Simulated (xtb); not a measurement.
## Frequency calculation, with input and output: VNHF$_{3}$ (part 2 of 2)

The same run, continued: VNHF$_{3}$ (V(NH)F3); GFN1-xTB (xtb 6.7.1). The geometry was optimised with GFN1-xTB.

### The program's output, continued
```
         #    Occupation            Energy/Eh            Energy/eV
      -------------------------------------------------------------
         1        2.0000           -0.9253902             -25.1811
       ...           ...                  ...                  ...
         4        2.0000           -0.8243003             -22.4304
         5        2.0000           -0.6259563             -17.0331
         6        2.0000           -0.5957320             -16.2107
         7        2.0000           -0.5912101             -16.0876
         8        2.0000           -0.5911824             -16.0869
         9        2.0000           -0.5816469             -15.8274
        10        2.0000           -0.5816276             -15.8269
        11        2.0000           -0.5809160             -15.8075
        12        2.0000           -0.5792777             -15.7629
        13        2.0000           -0.5792599             -15.7625
        14        2.0000           -0.5735277             -15.6065
        15        2.0000           -0.5164270             -14.0527
        16        2.0000           -0.5164254             -14.0527 (HOMO)
        17                         -0.4248411             -11.5605 (LUMO)
        18                         -0.4248143             -11.5598
        19                         -0.4023845             -10.9494
        20                         -0.3744152             -10.1884
        21                         -0.3743563             -10.1868
Molecule has the following symmetry elements: (C3) 3*(sigma)
It seems to be the C3v point group
        22                         -0.2963279              -8.0635
        23                         -0.1434541              -3.9036
        24                          0.0089494               0.2435
        25                          0.0090381               0.2459
        26                          0.3066753               8.3451
        27                          0.3701485              10.0723
      -------------------------------------------------------------
                  HL-Gap            0.0915843 Eh            2.4921 eV
             Fermi-level           -0.4706333 Eh          -12.8066 eV

  Mulliken/CM5 charges         n(s)   n(p)   n(d)
     1V     0.79911  1.68136   0.946  1.094  2.161
     2N    -0.33193 -0.91432   1.428  3.904  0.000
     3H     0.29853  0.48401   0.701  0.000  0.000
     4F    -0.25522 -0.41706   1.728  5.527  0.000
     5F    -0.25525 -0.41698   1.728  5.527  0.000
     6F    -0.25523 -0.41701   1.728  5.527  0.000

Wiberg/Mayer (AO) data.
largest (>0.10) Wiberg bond orders for each atom

 ---------------------------------------------------------------------------
     #   Z sym  total        # sym  WBO       # sym  WBO       # sym  WBO
 ---------------------------------------------------------------------------
     1  23 V    5.924 --     2 N    2.463     4 F    1.132     6 F    1.132
                             5 F    1.132
     2   7 N    3.516 --     1 V    2.463     3 H    0.824
     3   1 H    0.903 --     2 N    0.824
     4   9 F    1.307 --     1 V    1.132
     5   9 F    1.307 --     1 V    1.132
     6   9 F    1.307 --     1 V    1.132
 ---------------------------------------------------------------------------

Topologies differ in total number of bonds
Writing topology from bond orders to xtbtopo.mol

 dipole moment from electron density (au)
     X       Y       Z
   0.0137   0.0113   0.7321  total (Debye):    1.861

           -------------------------------------------------
          |               Frequency Printout                |
           -------------------------------------------------
 projected vibrational frequencies (cm⁻¹)
eigval :       -0.00    -0.00     0.00     0.00     0.00     0.00
eigval :      163.63   163.76   199.64   199.80   214.82   457.78
eigval :      457.86   473.02   603.72   603.79   944.46  3493.84
 reduced masses (amu)
   1: 22.12   2: 22.77   3: 29.34   4: 27.79   5: 20.97   6: 23.63   7: 19.19   8: 19.20
   9: 24.04  10: 24.03  11: 26.84  12: 26.28  13: 26.26  14: 21.28  15:  5.39  16:  5.41
  17: 22.37  18:  1.94
 IR intensities (km·mol⁻¹)
   1:  0.70   2:  0.62   3:  0.16   4:  0.01   5:  0.67   6:  0.06   7:  1.45   8:  1.45
   9: 10.21  10: 10.17  11: 10.95  12:172.96  13:173.25  14: 35.06  15:128.36  16:128.10
  17: 37.98  18: 75.85
 Raman intensities (Ä⁴*amu⁻¹)
   1:  0.00   2:  0.00   3:  0.00   4:  0.00   5:  0.00   6:  0.00   7:  0.00   8:  0.00
   9:  0.00  10:  0.00  11:  0.00  12:  0.00  13:  0.00  14:  0.00  15:  0.00  16:  0.00
  17:  0.00  18:  0.00
 output can be read by thermo (or use thermo option).
 writing <g98.out> molden fake output.
 recommended (thermochemical) frequency scaling factor: 1.0
           -------------------------------------------------
          |             Thermodynamic Functions             |
           -------------------------------------------------

c3v symmetry found (for desy threshold:  0.10E+00) used in thermo

          ...................................................
          :                      SETUP                      :
          :.................................................:
          :  # frequencies                          12      :
          :  # imaginary freq.                       0      :
          :  linear?                             false      :
          :  only rotor calc.                    false      :
          :  symmetry                              c3v      :
          :  rotational number                       3      :
          :  scaling factor                  1.0000000      :
          :  rotor cutoff                   50.0000000 cm⁻¹ :
          :  imag. cutoff                  -20.0000000 cm⁻¹ :
          :.................................................:

    mode    ω/cm⁻¹     T·S(HO)/kcal·mol⁻¹    T·S(FR)/kcal·mol⁻¹   T·S(vib)
   ------------------------------------------------------------------------
       1    163.63    -0.74759 ( 99.14%)    -0.70511 (  0.86%)    -0.74722
       2    163.76    -0.74713 ( 99.14%)    -0.70486 (  0.86%)    -0.74677
       3    199.64    -0.63697 ( 99.61%)    -0.64622 (  0.39%)    -0.63701
       4    199.80    -0.63654 ( 99.61%)    -0.64599 (  0.39%)    -0.63658
       5    214.82    -0.59700 ( 99.71%)    -0.62452 (  0.29%)    -0.59708
   ------------------------------------------------------------------------

   temp. (K)  partition function   enthalpy   heat capacity  entropy
                                   cal/mol     cal/K/mol   cal/K/mol   J/K/mol
 298.15  VIB   21.6                 2523.065     15.736     14.563
         ROT  0.390E+05              888.752      2.981     23.987
         INT  0.840E+06             3411.817     18.717     38.551
         TR   0.132E+28             1481.254      4.968     40.316
         TOT                        4893.0709    23.6848    78.8662   329.9760

       T/K    H(0)-H(T)+PV         H(T)/Eh          T*S/Eh         G(T)/Eh
   ------------------------------------------------------------------------
    298.15    0.779760E-02    0.259685E-01    0.374719E-01   -0.115033E-01
   ------------------------------------------------------------------------

         :::::::::::::::::::::::::::::::::::::::::::::::::::::
         ::                  THERMODYNAMIC                  ::
         :::::::::::::::::::::::::::::::::::::::::::::::::::::
         :: total free energy         -20.530205681889 Eh   ::
         ::.................................................::
         :: total energy              -20.518702334687 Eh   ::
         :: zero point energy           0.018170906146 Eh   ::
         :: G(RRHO) w/o ZPVE           -0.029674253348 Eh   ::
         :: G(RRHO) contrib.           -0.011503347202 Eh   ::
         :::::::::::::::::::::::::::::::::::::::::::::::::::::

           -------------------------------------------------
          | TOTAL ENERGY              -20.518702334687 Eh   |
          | TOTAL ENTHALPY            -20.492733823659 Eh   |
          | TOTAL FREE ENERGY         -20.530205681889 Eh   |
          | GRADIENT NORM               0.000062714914 Eh/α |
          | HOMO-LUMO GAP               2.492136942435 eV   |
           -------------------------------------------------

------------------------------------------------------------------------
------------------------------------------------------------------------
 total:
 *  cpu-time:     0 d,  0 h,  0 min,  0.183 sec
 * ratio c/w:     0.997 speedup
 SCF:
 *  cpu-time:     0 d,  0 h,  0 min,  0.011 sec
 * ratio c/w:     0.990 speedup
 analytical hessian:
 *  cpu-time:     0 d,  0 h,  0 min,  0.164 sec
 * ratio c/w:     0.998 speedup
```

### File vibspectrum
```
$vibrational spectrum
#  mode     symmetry     wave number   IR intensity    selection rules
#                         cm**(-1)      (km*mol⁻¹)        IR
     1                      -0.00         0.00000          -
     2                      -0.00         0.00000          -
     3                       0.00         0.00000          -
     4                       0.00         0.00000          -
     5                       0.00         0.00000          -
     6                       0.00         0.00000          -
     7        a            163.63         1.44517         YES
     8        a            163.76         1.44934         YES
     9        a            199.64        10.21471         YES
    10        a            199.80        10.17142         YES
    11        a            214.82        10.95257         YES
    12        a            457.78       172.96147         YES
    13        a            457.86       173.25308         YES
    14        a            473.02        35.06000         YES
    15        a            603.72       128.35586         YES
    16        a            603.79       128.10090         YES
    17        a            944.46        37.97767         YES
    18        a           3493.84        75.84699         YES
$end
```

### Standard error
```
normal termination of xtb
```

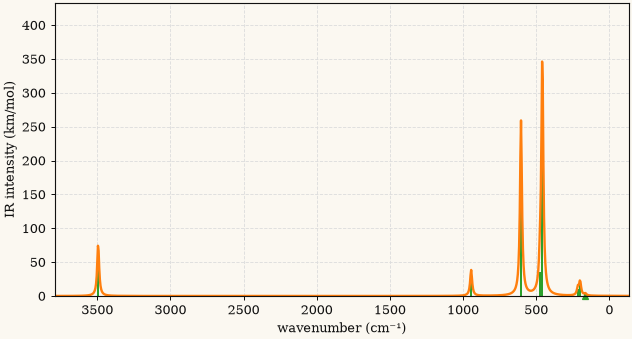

*Harmonic infrared spectrum, unscaled: sticks (degenerate modes added up, dark ones marked on the axis) with a Lorentzian envelope of 16 cm⁻¹ full width, scaled to the tallest stick.*

12 modes from 164 to 3494 cm⁻¹, none imaginary. The strongest line is at 458 cm⁻¹ (346 km/mol). All modes, in cm⁻¹ (km/mol): 164 (1.4), 164 (1.4), 200 (10.2), 200 (10.2), 215 (11.0), 458 (173), 458 (173), 473 (35), 604 (128), 604 (128), 944 (38), 3494 (76).

The run was set up as follows.

### The input (struc.xyz)
```
6

V     -0.00693    -0.00640    -0.39725
N      0.02117     0.02041     1.22639
H      0.03946     0.03610     2.23389
F      1.51457    -0.01167    -1.04813
F     -0.78920     1.30828    -1.02905
F     -0.77906    -1.34670    -0.98586
```

### File input.inp
```
$symmetry
   desy=0.1
$end
```

Run as:
```bash
xtb struc.xyz --gfn1 --hess --input input.inp --parallel 1 | tee xtb.out
```

### Results in brief

- outcome: converged
- electrons treated: 32
- total energy: −20.518702 hartree
- dispersion energy: −0.001361 hartree
- basis functions: 28
- HOMO: −14.05 eV
- LUMO: −11.56 eV
- zero-point energy: 0.018171 hartree
- dipole moment: 1.86 D
- wavenumbers, lowest and highest: 164 and 3494 cm⁻¹
- hardware: 1 thread of Intel Xeon @ 2.70GHz, 189 GiB of memory available, shared host
- peak memory: 0.071 GiB

### Notes

Settings noted for this run: method = gfn1-xtb; task = frequencies; x = {"symmetry_threshold": 0.1}; geo = {"prev": "A"}.
